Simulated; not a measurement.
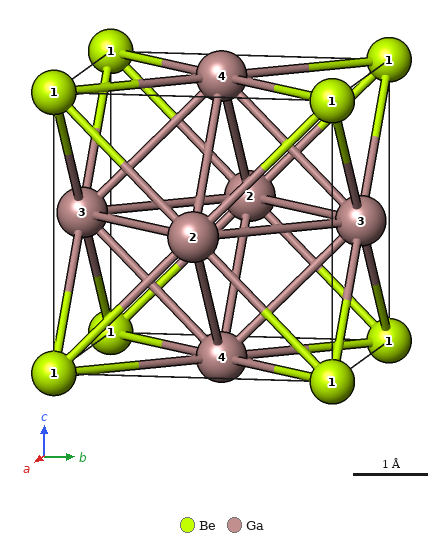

The structure as given in the input (ball-and-stick view of the cell of the calculation, seen slightly off an axis; atoms are numbered from 1 in the order of the input). Near neighbours in the crystal (not all of them lie inside the picture): Be has 12 Ga at 2.75 Å; Ga has 4 Be at 2.75 Å and 8 Ga at 2.75 Å.

Single-point calculation of BeGa3

System: BeGa3 (Pm-3m, 4 atoms in the cell).
Method: DFT PBE, scalar-relativistic, plane waves, PAW, no spin polarisation.

The structure was made by swapping elements on the sites of another compound; it need not be a known phase. It belongs to a series of runs on one base structure; here: Cu3Au (L1_2) type (Pm-3m, No. 221). Figures and captions count atoms from 1; the log counts them from 0 in places.

Input:
```yaml
crystal:
  lattice:
    - [3.8916876496, 0.0, 0.0]
    - [0.0, 3.8916876496, 0.0]
    - [0.0, 0.0, 3.8916876496]
  atoms:
    - { symbol: Be, position: [0.0, 0.0, 0.0] }
    - { symbol: Ga, position: [0.0, 0.5, 0.5] }
    - { symbol: Ga, position: [0.5, 0.0, 0.5] }
    - { symbol: Ga, position: [0.5, 0.5, 0.0] }
basis:
  ecutwfc: 420
kpoints:
  mp_grid: { grid: [6, 6, 6] }
hamiltonian:
  xc: pbe
scf:
  occupations: { method: gaussian, width: 0.1 }
  lower_state_search: "off"
output:
  forces: true
  stress: true
  eigenvalues: true
```

Machine: 1 thread of AMD EPYC (Zen 3), 24 GiB of memory available, shared host.

Launch command:
```bash
dft run input.yaml --threads 1 --pin off --max-ram 2560MiB --backend cpu --events-out ev --progress --plain --runs-dir out
```

Log:
```
Engine: dft, x86_64-unknown-linux-gnu
Pseudopotentials: kind: paw
Pseudopotential: Be, paw, valence charge 2, recommended cutoff 420 eV (normal), Be.paw
Pseudopotential: Ga, paw, valence charge 13, recommended cutoff 420 eV (normal), Ga.paw
Functional definition: PBE
  parameter kappa = 0.804
  parameter beta = 0.06672455060314922
  exchange = pbe_x(kappa = kappa, mu = beta*pi^2/3)
  correlation = pbe_c(beta = beta)
Crystal: 4 atoms, lattice volume = 58.941 Å³
Basis set: ecut = 420 eV, 1189 PW (Γ), exchange–correlation on 54×54×54 points (8 copies of the dense FFT grid, shifted against one another)
Bands: 25, of which v1, the nominal top of the filled ones, is band 21 counted from 1 (20 counted from 0)
Symmetry: 48 space group operations
Space group: Pm-3m (ITA 221), of the structure as read, at distance tolerance 3.9e-5 Å
k-points: 20 of 216
Non-local potential: Be, projectors of the file, l = 0: 2, l = 1: 2, l = 2: 1
Non-local potential: Ga, projectors of the file, l = 0: 2, l = 1: 2, l = 2: 3, l = 3: 1
PAW form: soft (Blöchl's): semilocal exchange-correlation on the pseudo side does not see the compensation charge
PAW one-centre angular grid: Be, 110 points (default); XC on 64 Gauss nodes
PAW one-centre angular grid: Ga, 590 points (default); XC on 64 Gauss nodes
Initial density: superposition of atomic densities (neutral atoms: chi_scale 0, normalization atom), corrected by the library's trained network
Initial wavefunctions: pseudopotential atomic-orbital guess
Functional: x = pbe(κ = 0.804, μ = 0.2195149727645171), c = pbe(β = 0.06672455060314922)
SCF iter   1: F=—  HF=-11440.631935 eV  |F-HF|=—  |Δ(HF+E_count)|=         —  Δρ=1.37e-3  dr2=1.87e-3  ethr=1.77e-3  ⟨swp⟩=5.5  Hψ=2096  notcnv=0
preconditioner: auto → Kerker (q_TF=auto, 2.568 Å⁻¹)  [metal: Δε(μ)=0.088 eV  Ē_g=15.465 eV  σ=0.100 eV  W_gap=0.43  n_scr=18 (ndim 8)  ℏωp=31.0 eV  f_vac=0.000  D(μ)=1.80/eV (n_scr^D=18)]
SCF iter   2: F=—  HF=-11440.629730 eV  |F-HF|=—  |Δ(HF+E_count)|=   2.21e-3  Δρ=8.71e-4  dr2=2.85e-4  ethr=4.55e-6  ⟨swp⟩=2.0  Hψ=1008  notcnv=0
SCF iter   3: F=—  HF=-11440.629696 eV  |F-HF|=—  |Δ(HF+E_count)|=   3.41e-5  Δρ=4.49e-4  dr2=1.47e-4  ethr=6.94e-7  ⟨swp⟩=2.0  Hψ=792  notcnv=0
SCF iter   4: F=—  HF=-11440.629715 eV  |F-HF|=—  |Δ(HF+E_count)|=   1.89e-5  Δρ=1.16e-4  dr2=1.35e-5  ethr=3.58e-7  ⟨swp⟩=2.5  Hψ=758  notcnv=0
SCF iter   5: F=—  HF=-11440.629735 eV  |F-HF|=—  |Δ(HF+E_count)|=   2.07e-5  Δρ=2.77e-5  dr2=3.77e-7  ethr=3.30e-8  ⟨swp⟩=2.0  Hψ=908  notcnv=0
SCF iter   6: F=-11440.629736 eV  HF=-11440.629736 eV  |F-HF|=1.91e-8  |Δ(HF+E_count)|=   1.52e-7  Δρ=5.79e-6  dr2=2.67e-8  ethr=2.44e-10  ⟨swp⟩=5.9  Hψ=2188  notcnv=0
SCF 1 converged in 6 iterations: F = -11440.629736 eV  dr2 = 2.67e-8
  greatest PAW one-centre occupation: 0.994 electrons in one spin orbital (limit 2), on the Ga atom at site 3 (counted from 0), in its partial waves of l = 2
SCF converged after 6 iterations
Free energy (F): -11440.629736 eV
Harris-Foulkes:  -11440.629736 eV  (|F-HF|=1.91e-8)
Internal energy: -11440.620716 eV  (E = F + TS)
E sigma→0 (E₀):  -11440.625226 eV
Entropy (-TS):   -0.009020 eV (-2.255 meV/atom)
Fermi energy:    10.957511 eV
--- Per-component energies (eV) ---
  E_band       = -53.048579
  E_kinetic    = 366.160642
  E_local      = -5505.842021  (includes V_loc(G=0)·N_el)
  E_nonlocal   = 1273.323705
  E_hartree    = 2616.306679
  E_xc         = -228.722117
  E_vxc        = -196.743591  (∫ρ·V_xc dr)
  E_paw        = -6018.630427  (= ΣΔE_a)
  E_vpaw       = -1222.568427  (= ΣTr[D̂ρ^β])
  E_aug_tail   = -0.000291  (compensation charges beyond the density's cutoff)
  E_ewald      = -3943.216885
  E_smearing   = -0.009020  (= −TS)
  E_closure    = -0.000000  (closes the sum)
  Σ components = -11440.629736   (vs F -11440.629736, Δ=0.00e0)
--- Forces (eV/Å), atoms counted from 1 ---
  atom   1  Be    -0.00000000    -0.00000000    -0.00000000
  atom   2  Ga     0.00000000    -0.00000000     0.00000000
  atom   3  Ga    -0.00000000    -0.00000000    -0.00000000
  atom   4  Ga     0.00000000     0.00000000     0.00000000
  max |Σ_I F_I| component: 2.35e-29 eV/Å
--- Stress (GPa, compression-positive) ---
        5.561702       0.000000       0.000000
        0.000000       5.561702       0.000000
       -0.000000       0.000000       5.561702
  P = ⅓ Tr σ = 5.5617 GPa (55.617 kbar)
--- Band table (eV; the first three rows and the last of 20) ---
  k-point 0: bands = ["-4.4180", "-4.3516", "-4.3516", "-4.3516", "-4.1786", "-4.1786", "-3.9483", "-3.9483", "-3.9483", "-3.8696", "-3.8696", "-3.7484", "-3.7138", "-3.7138", "-3.7138", "-1.1272", "8.0480", "8.0480", "8.0480", "9.4216", "9.4216", "11.4099", "16.3570", "16.3570", "16.3570"]
  k-point 1: bands = ["-4.3831", "-4.3434", "-4.3175", "-4.3175", "-4.1716", "-4.1499", "-3.9560", "-3.9530", "-3.9530", "-3.8940", "-3.8690", "-3.7687", "-3.7612", "-3.7612", "-3.7137", "-0.8607", "5.8081", "8.3694", "8.3694", "9.6444", "10.8163", "12.8829", "15.1077", "15.1077", "15.5444"]
  k-point 2: bands = ["-4.3261", "-4.3000", "-4.2219", "-4.2219", "-4.1544", "-4.0788", "-3.9726", "-3.9723", "-3.9723", "-3.9617", "-3.8735", "-3.8735", "-3.8702", "-3.8207", "-3.7136", "-0.0650", "3.4123", "9.3090", "9.3090", "10.2816", "11.5703", "12.8172", "12.8172", "13.8309", "13.8691"]
  k-point 19: bands = ["-4.2690", "-4.2690", "-4.2690", "-4.2537", "-4.1394", "-4.1394", "-4.1394", "-3.9452", "-3.9452", "-3.9452", "-3.8912", "-3.8912", "-3.7496", "-3.7496", "-3.7496", "5.8403", "6.0312", "6.0312", "6.0312", "6.4651", "6.4651", "6.4651", "9.2045", "21.0272", "21.0272"]
```

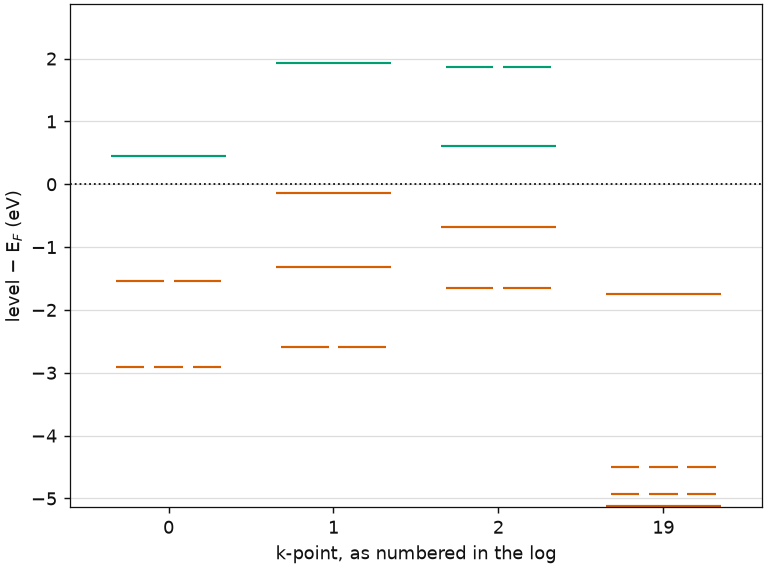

Kohn–Sham levels near the Fermi level (dotted) at the few k-points that the log prints; levels within 0.02 eV of each other stand side by side. The system is metallic on the full mesh.

Summary:

| quantity | value |
| --- | --- |
| outcome | converged |
| space group (tolerance 0.01 Å) | Pm-3m (221) |
| electrons treated | 41 |
| free energy | −11440.6297 eV |
| Fermi energy | 10.958 eV |
| gap on the k-point mesh | none (metallic) |
| pressure | 5.56 GPa |
| largest force (length of the vector) | under 0.001 eV/Å |
| wall time | 1.5 s |
| peak memory | 0.39 GiB |

Notes:

The cell is under a pressure of 5.6 GPa at this level, so it is not at its equilibrium volume.
